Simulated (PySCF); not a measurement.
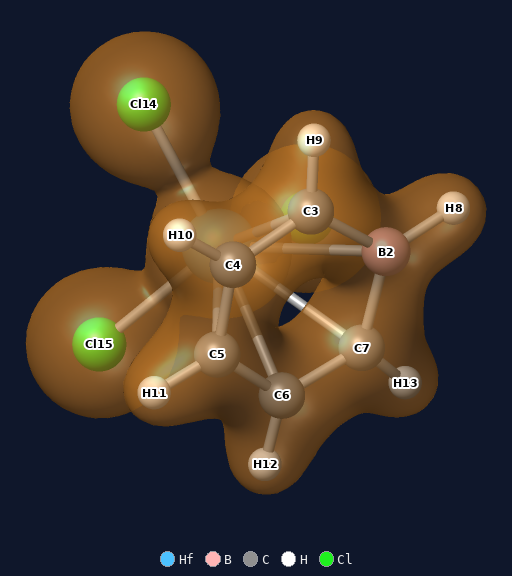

C5H6BCl3Hf. Isosurface of the electron density at 0.4 e/Å³ (orange), seen at a tilt.

Geometry: PBE0-D3(BJ)/def2-SVP; core potentials replace the inner electrons of Hf.

All numbers below come from B3LYP/def2-SVPD, SCF density, gas phase, scalar-relativistic core potentials on the heavy atoms (PySCF).

```yaml
atoms:
  - { symbol: Hf, position_ang: [0.1073, -0.0286, -1.4188] }
  - { symbol: B, position_ang: [0.0026, -1.5150, 0.8470] }
  - { symbol: C, position_ang: [1.2458, -0.6378, 0.8385] }
  - { symbol: C, position_ang: [1.1438, 0.7635, 0.8120] }
  - { symbol: C, position_ang: [-0.1002, 1.4113, 0.6882] }
  - { symbol: C, position_ang: [-1.3016, 0.6652, 0.6358] }
  - { symbol: C, position_ang: [-1.2971, -0.7330, 0.6631] }
  - { symbol: H, position_ang: [0.0435, -2.7193, 0.8546] }
  - { symbol: H, position_ang: [2.2600, -1.0486, 0.8520] }
  - { symbol: H, position_ang: [2.0448, 1.3844, 0.8140] }
  - { symbol: H, position_ang: [-0.1423, 2.4995, 0.6176] }
  - { symbol: H, position_ang: [-2.2359, 1.2201, 0.5030] }
  - { symbol: H, position_ang: [-2.2642, -1.2310, 0.5414] }
  - { symbol: Cl, position_ang: [2.2978, -0.0099, -2.2614] }
  - { symbol: Cl, position_ang: [-0.9256, 1.8084, -2.4671] }
  - { symbol: Cl, position_ang: [-0.9129, -1.8630, -2.4535] }
```

How is the density connected at this value?

At this value the surface falls into two separate pieces. It bridges the sampled C–C (1.40 Å), C–B (1.52 Å) and Hf–Cl (2.34 Å) contacts, where the density stays above the isovalue. It is pinched off along the sampled C–Hf (2.56 Å) contacts. On the grid the lowest density along these lines, outside the cores, is 2 e/Å³ (C–C, 1.40 Å), 1.3 e/Å³ (C–B, 1.52 Å), 0.58 e/Å³ (Hf–Cl, 2.34 Å) and 0.28 e/Å³ (C–Hf, 2.56 Å).

The TDDFT B3LYP/def2-SVPD run behind this (16 atoms in its input) took 7.1 min (wall time) on one thread of Arm Neoverse V1, with a peak memory of 1.5 GiB. The host was shared with other jobs.
